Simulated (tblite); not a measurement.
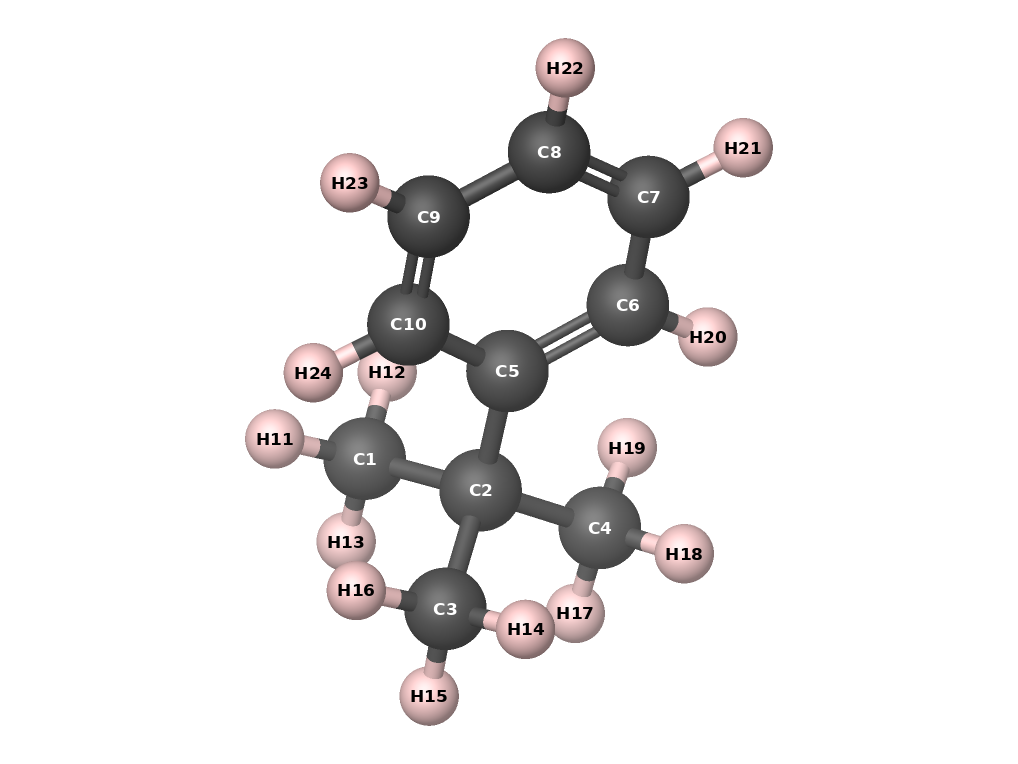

Atoms carry their numbers in the input. The geometry was computed by an optimisation with GFN2-xTB. A GFN2-xTB frequency run at this geometry shows a minimum.

Which atoms are bonded, and how long are the bonds? Leave out bonds to hydrogen.

```
  bond  length (Å)     order
 C1–C2       1.535    single
 C2–C3       1.535    single
 C2–C4       1.531    single
 C2–C5       1.521    single
 C5–C6       1.389  aromatic
C5–C10       1.393  aromatic
 C6–C7       1.385  aromatic
 C7–C8       1.382  aromatic
 C8–C9       1.384  aromatic
C9–C10       1.382  aromatic
```
